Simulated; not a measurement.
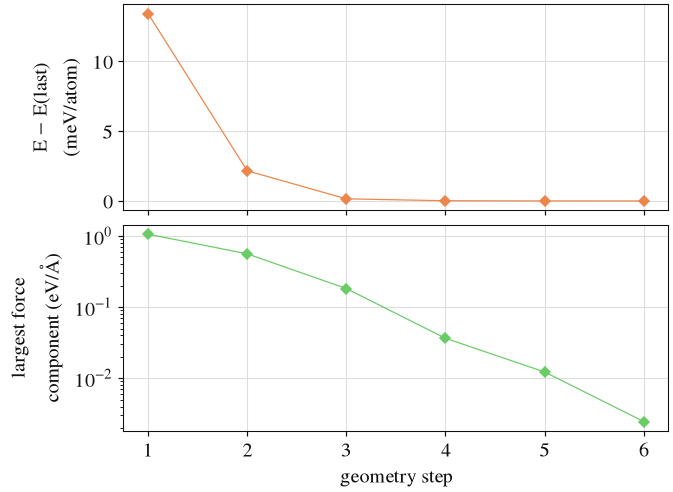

Source: calculation with the program.

History of a geometry optimisation. Only the atoms move.

```
crystal:
  lattice:
    - [15.0, 0.0, 0.0]
    - [0.0, 15.5, 0.0]
    - [0.0, 0.0, 16.0]
  atoms:
    - { symbol: O, position: [0.4572560812, 0.4990634116, 0.4269758187], spin: 1.0 }
    - { symbol: C, position: [0.5003263292, 0.5009694297, 0.50163411] }
    - { symbol: H, position: [0.4563262686, 0.4985422277, 0.5562569282] }
    - { symbol: H, position: [0.5433497322, 0.4444135638, 0.5054341264] }
    - { symbol: H, position: [0.5427415887, 0.5570113672, 0.5096990166] }
  symmetry: { detect: false }
basis:
  ecutwfc: 420
kpoints:
  mp_grid: { grid: [1, 1, 1] }
hamiltonian:
  xc: pbesol
scf:
  occupations: { method: gaussian, width: 0.005 }
output:
  forces: true
  eigenvalues: true
  populations: true
magnetization:
  spin_polarized: true
relax:
  adjacent_minimum: "off"
  f_tol: 0.01
  max_steps: 80
```

**How did it end, and what did it gain?**

The optimisation met its thresholds at geometry 6, counting the start as the first. The energy fell by about 13 meV/atom from the first step to the last. The largest force component goes from about 1.1 eV/Å at the start to 2.5 × 10⁻³ eV/Å at the end.

Run time: the PBEsol relaxation behind this (5 atoms in its input) took 2.6 min (wall time) on one thread (processor not recorded). The program was a development build.
